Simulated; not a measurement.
# P on the B site in BP: how the atoms around it move

P on the B site in BP, a crystal with space group F4̄3m: charge state +2, in a supercell of 64 atoms. The atoms were relaxed with LDA.

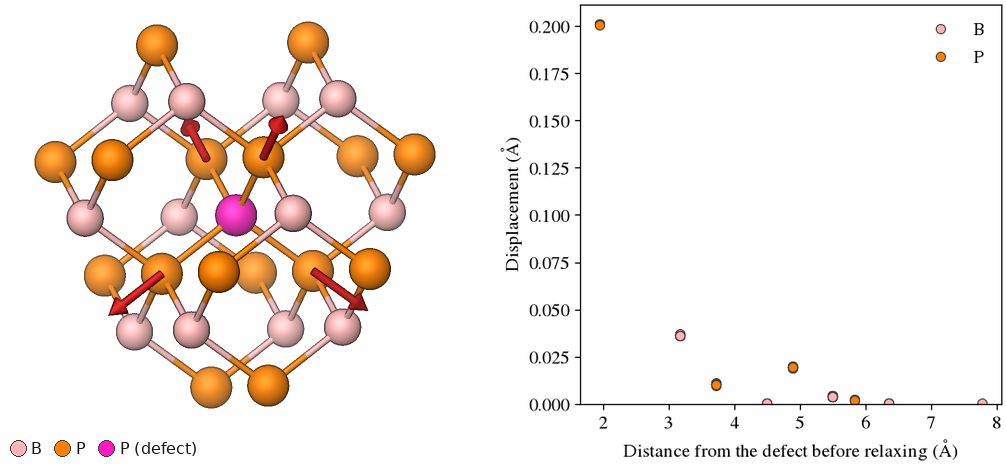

Left: the surroundings of the defect before relaxing, with arrows 7 times as long as the displacements. Right: how far each other atom moves.

The nearest neighbours of the P atom are four P. Their distance from it grows from 1.94 to 2.15 Å on average. The largest displacement of another atom is 0.20 Å; beyond 4.5 Å, half the shortest distance between a defect and its periodic image, no atom moves by more than 0.02 Å.

Run time: 16 s on 4 threads of Arm Neoverse V1, shared host (relaxation of atoms, LDA, B31P33, 64 atoms, charge +2, k-mesh 1×1×1, cutoff 420 eV).
